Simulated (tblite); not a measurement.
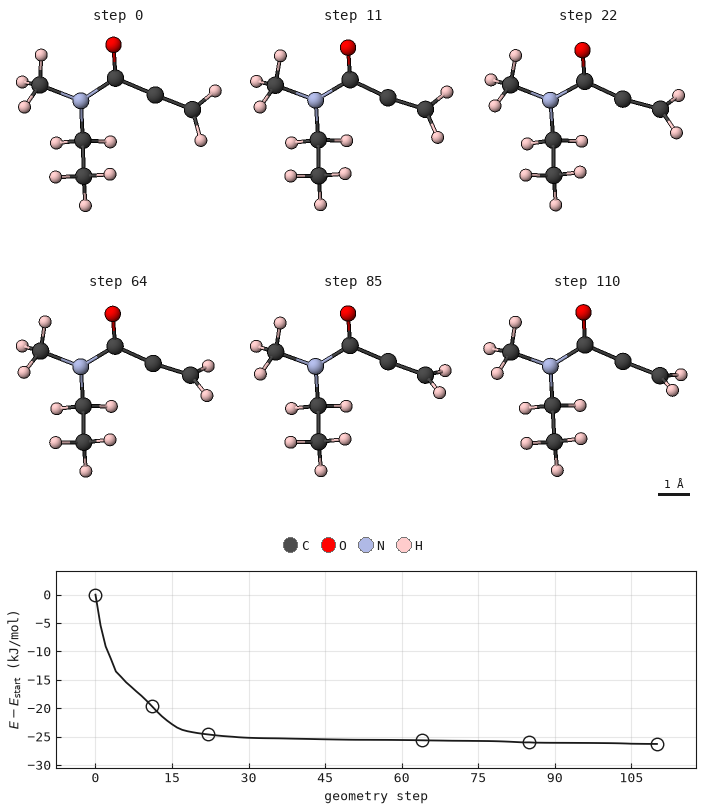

Frames of a relaxation of C₆H₁₀NO (multiplicity 2), marked on the history of the run. The picture is a ball-and-stick view, seen face on.

Method: GFN2-xTB geometry optimisation, gas phase in tblite 0.8.0. 

### What happens along the run?

After 110 geometry steps the energy has fallen by 26.3 kJ/mol. The atom that moves furthest after the best rigid fit is an H atom (0.84 Å). By element the largest moves are H 0.84 Å, C 0.23 Å, N 0.07 Å, O 0.06 Å. Near-neighbour distances that change, for instance: C–C 1.317 → 1.287 Å, C–N 1.400 → 1.374 Å, C–C 1.430 → 1.405 Å, C–N 1.463 → 1.438 Å. Among the angles between lasting bonds that change: C–C–C 178.5° → 159.6°, H–C–H 119.3° → 114.2°, N–C–H 112.2° → 107.6°. Cost: 0.69 s on 1 thread of Arm Neoverse V1, on a shared host. From step 0 to 11: an H atom moves most (0.16 Å), energy −19.6 kJ/mol. From step 11 to 22: H atoms move most (0.23 Å), energy −5.02 kJ/mol. From step 22 to 64: H atoms move most (0.16 Å), energy −1.04 kJ/mol. From step 64 to 85: an H atom moves most (0.19 Å), energy −0.36 kJ/mol. From step 85 to 110: an H atom moves most (0.16 Å), energy −0.28 kJ/mol.

| step | E − E(0), kJ/mol |
| --- | --- |
| 0 | 0.00 |
| 1 | -5.44 |
| 2 | -9.12 |
| 3 | -11.25 |
| 4 | -13.53 |
| 5 | -14.46 |
| 6 | -15.43 |
| 7 | -16.22 |
| 8 | -17.03 |
| 9 | -17.80 |
| 10 | -18.66 |
| 15 | -22.82 |
| 21 | -24.50 |
| 26 | -24.97 |
| 31 | -25.23 |
| 36 | -25.30 |
| 42 | -25.41 |
| 47 | -25.50 |
| 52 | -25.56 |
| 57 | -25.57 |
| 63 | -25.63 |
| 68 | -25.70 |
| 73 | -25.74 |
| 78 | -25.80 |
| 84 | -26.02 |
| 89 | -26.08 |
| 94 | -26.10 |
| 99 | -26.13 |
| 105 | -26.25 |
| 110 | -26.29 |
